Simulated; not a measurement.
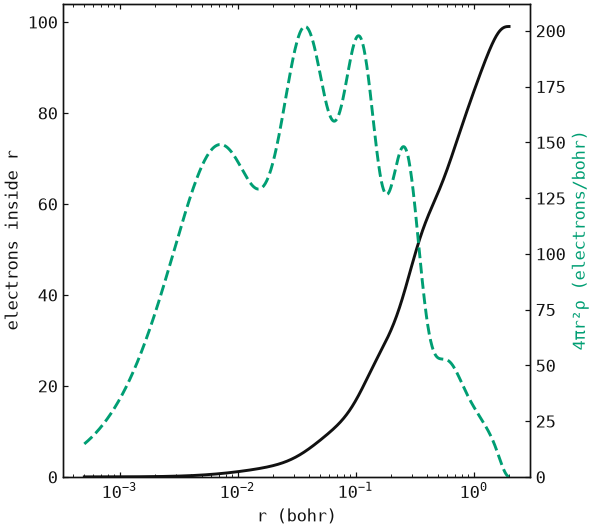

The Fm⁺ ion in the configuration [Rn] 5f12 7s1 (high spin). It sits in a hard spherical wall of radius 2 bohr. Method: scalar-relativistic Kohn-Sham, r2SCAN, spin-polarised, spherical densities, finite nucleus; computed with the in-house radial solver.

The plot shows the number of electrons inside radius r (solid) and the radial density 4πr²ρ (dashed).

Describe it and give its main numbers.

Answer. The count levels off at 99 electrons. Half of them lie within 0.324 bohr, 90 % within 1.16 bohr and 99 % within 1.66 bohr. The radial density has minima at 0.0151, 0.0662 and 0.184 bohr, where the count stands at 1.8, 10.7 and 30.3; these part the shells that the density resolves.

Run time: the run behind this took 0.35 s of wall time on one thread (processor not recorded).
